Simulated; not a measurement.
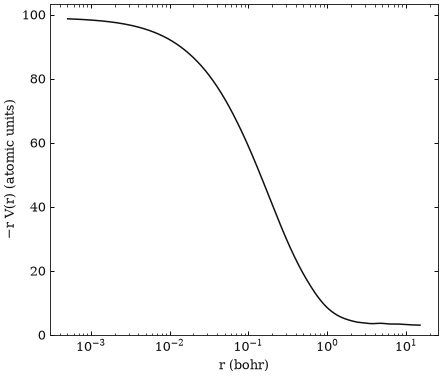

The einsteinium ion Es³⁺; electrons: [Xe] 4f14 5d10 5f10 6s1.5 6p6 6f0.5 (5f: 7 up, 3 down, 6s: 1 up, 0.5 down, 6f: 0.5 up, 0 down). Computed with the in-house radial solver: scalar-relativistic Kohn-Sham, SOGGA, spin-polarised, spherical densities, finite nucleus.

The plot shows the screened charge −r V(r) of the Kohn-Sham potential of spin up.

### What does the plot show?

Close to the nucleus it reaches 98.7, near the nuclear charge 99; inside the finite nucleus, left of the plot, it would fall to zero. It falls through 51, midway between the nuclear and the ionic charge, at r = 0.14 bohr, and stands at 3.03 at the end of the plot (r = 15 bohr); the net charge is +3. The exact potential would level off one unit above the net charge.

Time and hardware: the run behind this took 0.42 s of wall time on one thread (processor not recorded).
